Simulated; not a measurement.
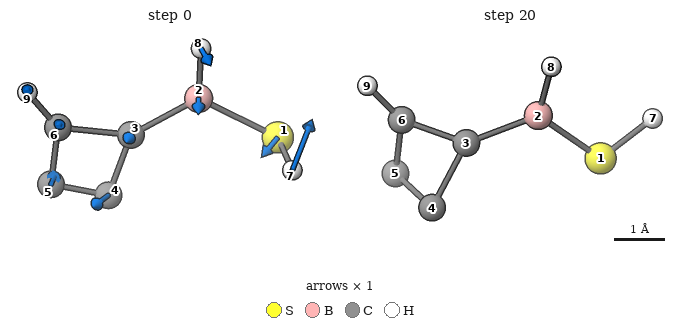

The structure of C$_{4}$H$_{3}$BS before (left) and after (right) a relaxation, at one scale. The blue arrows give the displacements, at their true length.

Style: ball-and-stick. Shown at a tilt.

The run was meant to prepare an end point of a later path (hydrogen shift) calculation, from a guessed geometry; whether the relaxed structure still is that end point isn't judged here.

Theory: RKS B3LYP/def2-SVP. Settings: no spin polarisation; force threshold 0.02 eV/Å; at most 50 steps.

Summarise the run.

The atom that moves furthest after the best rigid fit is H7 (1.33 Å). By element the largest moves are H 1.33 Å, C 0.84 Å, S 0.57 Å, B 0.46 Å. Near-neighbour distances that change, for instance: C4–C5 1.226 → 1.436 Å, S1–B2 1.942 → 1.782 Å, C3–C6 1.546 → 1.390 Å, C5–C6 1.289 → 1.441 Å. Among the angles between lasting bonds that change: C4–C5–C6 100.7° → 80.9°, C3–C4–C5 93.1° → 82.1°, B2–S1–H7 90.5° → 97.7°. Among other motions, torsion angles change about S1–B2 by about 90°, C3–C6 by about 50°, C5–C6 by about 45°. Over 19 accepted moves (20 points after the start) the energy falls by 4.441 eV. Largest force component: 9.3 eV/Å at the start, 0.0075 eV/Å at the end. The line search rejected the trial step at point 17 of the run, counted from 0.

The B3LYP/def2-SVP relaxation behind this (9 atoms in its input) needed 1.7 min of wall time on 2 threads of Arm Neoverse N1. Launch command: `dft run input.yaml --threads 2 --pin off --max-ram 3072MiB --backend cpu --events-out ev --progress --plain --runs-dir out`. The host was shared with other jobs. The program was a development build.
